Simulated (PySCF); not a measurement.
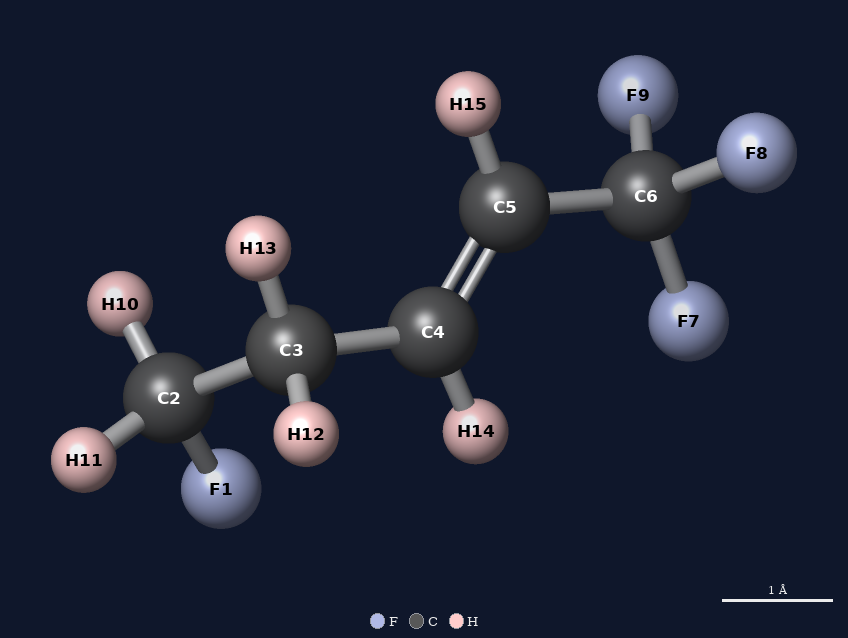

The view is orthographic, and the bar gives the scale. Geometry: an image of a reaction path computed with GFN2-xTB, not a minimum.

Give an XYZ file in the frame of the picture: x to the right, y up, z towards the viewer, origin at the mean of the atomic positions.

```xyz
15
C5H6F4
F   -1.67  -1.71  -1.01
C   -2.15  -0.88  -0.03
C   -1.03  -0.44   0.93
C    0.26  -0.28   0.21
C    0.92   0.86   0.06
C    2.21   0.97  -0.68
F    2.60  -0.18  -1.26
F    3.22   1.36   0.12
F    2.14   1.88  -1.66
H   -2.59  -0.02  -0.54
H   -2.92  -1.45   0.50
H   -0.89  -1.21   1.70
H   -1.33   0.48   1.42
H    0.65  -1.19  -0.24
H    0.59   1.80   0.48
```

Run time: the PBE0/pcSseg-1 NMR shielding run behind this (15 atoms in its input) took 26 s of wall time on one thread of Intel Xeon Platinum 8488C, with a peak memory of 0.84 GiB. The host was shared with other jobs, which can slow a run.
